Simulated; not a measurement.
# Single-point calculation, with input and output: SnHCl₂

SnHCl₂, multiplicity 2, computed with MP2/def2-TZVP, UHF, core potentials def2-TZVP.

The geometry was optimised with PBE0/def2-SVP.

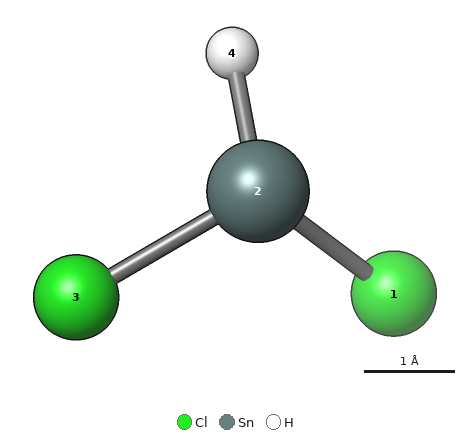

Figure 1. The structure as given in the input (ball-and-stick view, seen at a tilt; atoms are numbered from 1 in the order of the input). Sticks mark near contacts. Bond lengths as drawn: Cl–Sn 2.36 Å and H–Sn 1.75 Å.

**The input**
```yaml
crystal:
  periodic: [false, false, false]
  atoms:
    - {symbol: Cl, position_ang: [-1.823801, -0.339156, 1.233076]}
    - {symbol: Sn, position_ang: [0.213600, -0.083621, 0.060226]}
    - {symbol: Cl, position_ang: [-0.246687, 1.316400, -1.789085]}
    - {symbol: H, position_ang: [0.605788, -1.653523, -0.595117]}
basis:
  gaussian:
    orbitals: def2-TZVP
magnetization:
  spin_polarized: true
  initial_magnetization: 1
correlation:
  method: mp2
  frozen_orbitals: {Cl: 5, H: 0, Sn: 4}
```

Run on 1 thread of Arm Neoverse V2, 24 GiB of memory available, shared host.

Launched with:
```bash
dft run job.yaml --threads 1 --pin off --max-ram 3480MiB --events-out events.jsonl --progress --plain --runs-dir runs
```

**Log**
```
Functional definition: HF
  name "HF"
  exchange = exact_x
  correlation = 0
953 factors; integrals over basis functions are off by at most 7.0e-4 eV
mean field evaluation 1: about -30829.8009 eV, gradient 1.4e1 eV
mean field evaluation 2: about -30829.8086 eV, gradient 1.4e1 eV
mean field evaluation 4: about -30831.3150 eV, gradient 1.8e0 eV
mean field evaluation 8: about -30831.3870 eV, gradient 5.5e-3 eV
mean field -30831.38701567 eV, -1133.0325745611 hartree, gradient 2.7e-6 eV, S^2 0.762685; 0 other end points of the search recorded, 0 dependent functions left out
14 core orbitals not correlated: weight in the atoms' cores, before any rotation towards them, 1.000 or more for the frozen orbitals, at most 0.000 for the correlated occupied ones
reference -30831.38701567 eV, -1133.0325745611 hartree; 15, 14 occupied and 101, 102 virtual orbitals, 953 factors
second order -18.06013058 eV of doubles, -0.00000000 eV of singles
Total energy: -30849.44714624 eV, -1133.6962721182 hartree
```

**Summary**

- outcome: converged
- total energy: −1133.696272 hartree
- SCF energy: −1133.032575 hartree
- MP2 energy: −1133.696272 hartree
- correlation energy: −0.663698 hartree
- basis functions: 130
- ⟨S²⟩: 0.763
- SCF solution under orbital rotations: stable
- wall time: 5.4 s
- peak memory: 0.29 GiB
